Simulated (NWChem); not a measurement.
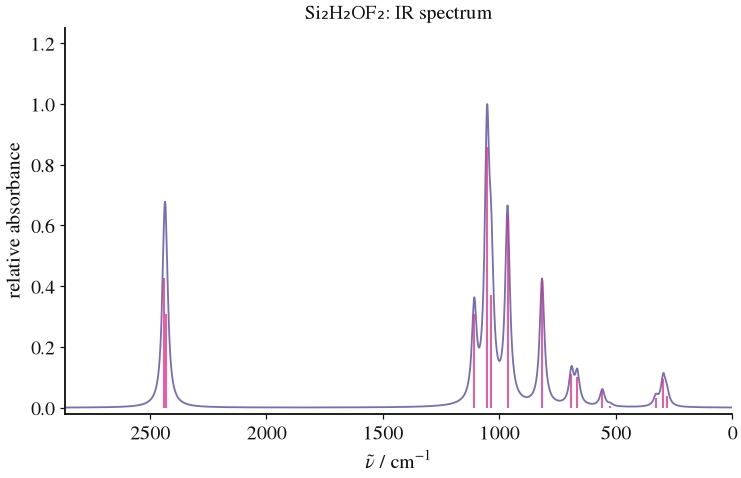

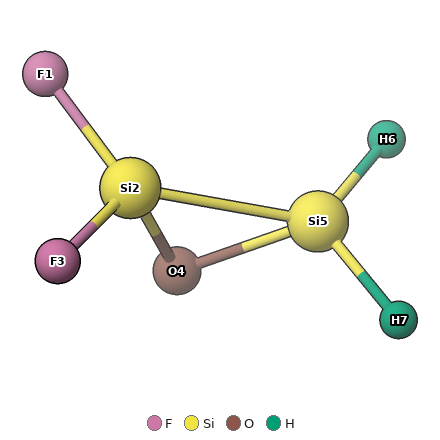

Infrared spectrum of Si₂H₂OF₂, SMILES F[Si]1(F)O[SiH2]1. Unscaled harmonic wavenumbers and double-harmonic intensities, HF/6-31G(d), NWChem 7.3.0, at a geometry relaxed at this level, isolated molecule. Lorentzian lines of 24 cm⁻¹ full width. Close modes add up in the curve.

Question: Which lines are the most intense?

Answer: 1052.8 cm⁻¹ (356.0 km/mol), 964.8 cm⁻¹ (263.5 km/mol) and 2437.8 cm⁻¹ (177.9 km/mol).

Question: List the modes.

Answer:
```csv
cm⁻¹,km/mol
172.7,0.2
280.9,15.7
296.0,39.3
327.9,12.7
523.1,2.9
557.9,23.3
665.3,42.3
690.5,46.2
816.7,172.8
964.8,263.5
1034.7,153.6
1052.8,356.0
1107.7,128.4
2430.6,127.6
2437.8,177.9
```

Caveats: double-zeta basis; Hartree-Fock puts harmonic wavenumbers well above measured bands, often by about a tenth and by far more where static correlation matters.

Cost: the NWChem run behind this (7 atoms in its input) took 2.9 min on one thread of Intel Xeon Platinum 8259CL (Skylake/Cascade Lake). Command: `nwchem input.nw > input.out`. The host was shared with other jobs.
